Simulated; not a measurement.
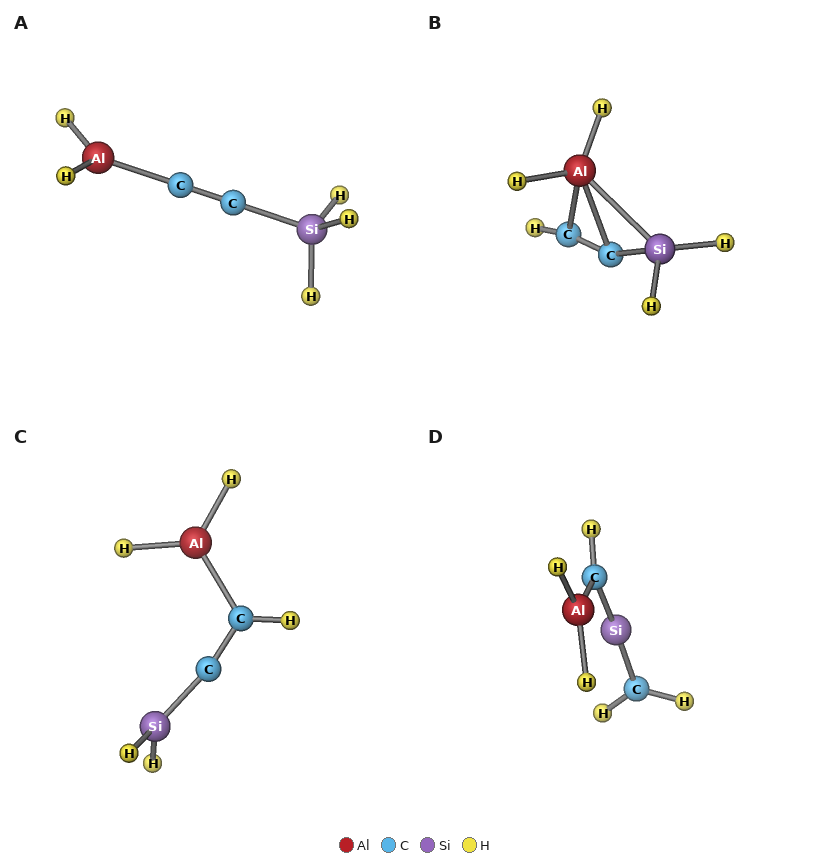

4 stationary structures of one formula. Geometries: PBE0-D4/def2-TZVP. Electronic energies: RHF-CCSD(T) (frozen core)/def2-TZVPP, without zero-point energy. No frequency run is at hand to confirm each as a minimum. Each is one conformer, not always the lowest.

### Which structure is the most stable?

A is lowest; B lies 0.560 eV above it, C lies 1.364 eV above it, D lies 1.500 eV above it.

Timing: 4 timed runs behind this (CCSD(T)/def2-TZVPP; inputs of 9 atoms) took 54 to 58 s of wall time each, on 2 threads of Arm Neoverse V2. The hosts were shared, so the times are rough. The program was a development build.
